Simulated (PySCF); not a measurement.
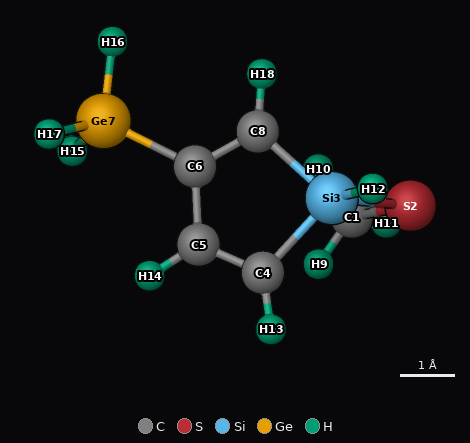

*The structure (ball-and-stick view, seen at a tilt; atoms are numbered from 1 in the order of the input). Sticks mark near contacts.*

**NMR shielding calculation, with input and output: C₅H₁₀GeSSi**

System: C₅H₁₀GeSSi.
Method: GIAO WP04/pcSseg-1 NMR shielding, non-relativistic, IEF-PCM methanol (PySCF 2.14.0).

The geometry comes from this level: GFN2-xTB. Figures and captions count atoms from 1; the log counts them from 0 in places.

## The input
```
{"job": {"xc": "WP04", "basis": "pcSseg-1", "solvent": "methanol", "kind": "nmr", "pop": false}, "charge": 0, "multiplicity": 1}
C      2.632468     0.747958    -0.406584
S      2.991528    -0.453532     0.915846
Si     1.021757    -1.261914     1.241876
C      0.176117    -1.801660    -0.356437
C     -0.881606    -1.014767    -0.576351
C     -1.151763     0.029194     0.413317
Ge    -2.668538     1.228477     0.167315
C     -0.296117     0.074181     1.447619
H      2.203045     0.233043    -1.260125
H      1.946246     1.503419    -0.036552
H      3.577581     1.203783    -0.681108
H      1.178002    -2.242322     2.300552
H      0.456902    -2.597535    -1.025960
H     -1.538974    -1.101859    -1.432849
H     -2.567015     1.964766    -1.132697
H     -2.739224     2.227829     1.273901
H     -3.955287     0.466936     0.126189
H     -0.393882     0.800321     2.239071
```

The first line tells a small driver script what to run in PySCF; the rest is the geometry in Å.

Run on 1 CPU thread, shared host.

Launch command:
```bash
OMP_NUM_THREADS=1 python <driver script> task.json out
```

## The program's output
```
coarse grid: 70768 points
cycle   1  E = -2984.1598743084  dE =  1.138e-01  |g| = 7.737e-01  |ddm| = 4.185e+00
cycle   2  E = -2984.0847155260  dE =  7.516e-02  |g| = 8.937e-01  |ddm| = 1.502e+00
cycle   3  E = -2984.2869026067  dE = -2.022e-01  |g| = 1.215e-01  |ddm| = 9.444e-01
cycle   4  E = -2984.2901406128  dE = -3.238e-03  |g| = 4.578e-02  |ddm| = 1.765e-01
cycle   5  E = -2984.2906305000  dE = -4.899e-04  |g| = 1.114e-02  |ddm| = 6.158e-02
cycle   6  E = -2984.2906532738  dE = -2.277e-05  |g| = 6.031e-03  |ddm| = 1.414e-02
cycle   7  E = -2984.2906628039  dE = -9.530e-06  |g| = 1.224e-03  |ddm| = 5.688e-03
final grid: 146472 points
cycle   8  E = -2984.2907111279  dE =  5.376e-07  |g| = 2.278e-03  |ddm| = 6.235e-03
cycle   9  E = -2984.2907067952  dE =  4.333e-06  |g| = 4.630e-03  |ddm| = 5.314e-03
cycle  10  E = -2984.2907124676  dE = -5.672e-06  |g| = 2.941e-04  |ddm| = 3.611e-03
cycle  11  E = -2984.2907124908  dE = -2.317e-08  |g| = 4.253e-05  |ddm| = 3.228e-04
cycle  12  E = -2984.2907124912  dE = -4.416e-10  |g| = 1.391e-05  |ddm| = 5.407e-05
```

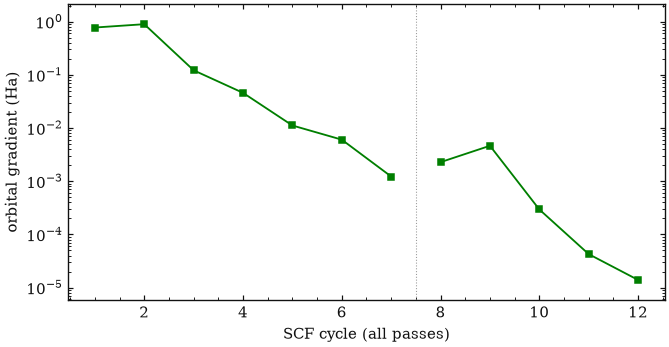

*Convergence of the self-consistent field: orbital gradient against the SCF cycle. The dotted line marks the change from a coarse to the final integration grid.*

The first 7 cycles use a coarse grid, the final grid takes over at cycle 8, and the field converges after 12 cycles in all.

```
converged SCF energy = -2984.2907124912

GIAO shielding tensors (ppm)
atom      isotropic    diamagn.    paramagn.     s11        s22        s33       span
  0 C      160.291     252.389     -92.098    148.840    150.647    181.386     32.546
  1 S      661.177    1061.299    -400.122    538.852    558.496    886.183    347.331
  2 Si     343.004     883.213    -540.209    286.109    347.345    395.558    109.448
  3 C       43.412     263.259    -219.847    -57.821     31.063    156.995    214.816
  4 C       18.663     256.137    -237.474   -102.630     30.972    127.647    230.278
  5 C        9.240     264.664    -255.424   -110.633      1.152    137.201    247.834
  6 Ge    1505.847    2759.424   -1253.577   1407.429   1505.864   1604.248    196.819
  7 C       27.769     261.455    -233.686    -85.431     21.615    147.122    232.553
  8 H       29.957      34.001      -4.043     25.037     28.852     35.983     10.946
  9 H       29.954      34.441      -4.487     24.708     28.894     36.260     11.552
 10 H       30.124      28.486       1.638     24.337     27.263     38.771     14.435
 11 H       27.424      28.624      -1.201     24.021     24.762     33.488      9.466
 12 H       26.195      32.103      -5.908     24.650     26.291     27.644      2.995
 13 H       24.903      33.914      -9.011     22.284     23.382     29.044      6.760
 14 H       28.561      30.197      -1.636     22.473     23.940     39.269     16.796
 15 H       28.706      29.686      -0.980     22.159     24.584     39.374     17.215
 16 H       28.577      29.107      -0.530     22.429     23.640     39.663     17.233
 17 H       25.663      33.902      -8.239     22.436     25.399     29.153      6.717
```

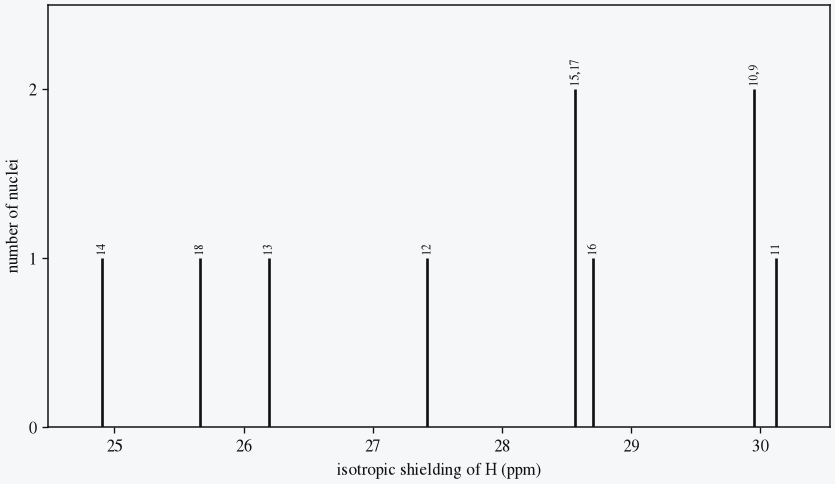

*Isotropic shieldings of the hydrogen nuclei in this fixed geometry, labelled by atom number; shielding grows to the right, so chemical shift grows to the left.*

The least shielded is H14 (24.9 ppm), the most shielded H11 (30.1 ppm).

## Results in brief

- outcome: converged
- total energy: −2984.290712 hartree
- HOMO: −7.80 eV
- LUMO: −3.82 eV
- dipole moment: 1.87 D
- isotropic shielding, C: 9.2 to 160.3 ppm
- isotropic shielding, S: 661.2 ppm
- isotropic shielding, Si: 343.0 ppm
- isotropic shielding, Ge: 1505.8 ppm
- isotropic shielding, H: 24.9 to 30.1 ppm
- wall time: 38 s
- peak memory: 1.3 GiB

Spin–orbit coupling is left out, which matters for the heavy atoms.

Hardware: one thread of AMD EPYC 7B13. The machine was shared with other jobs.
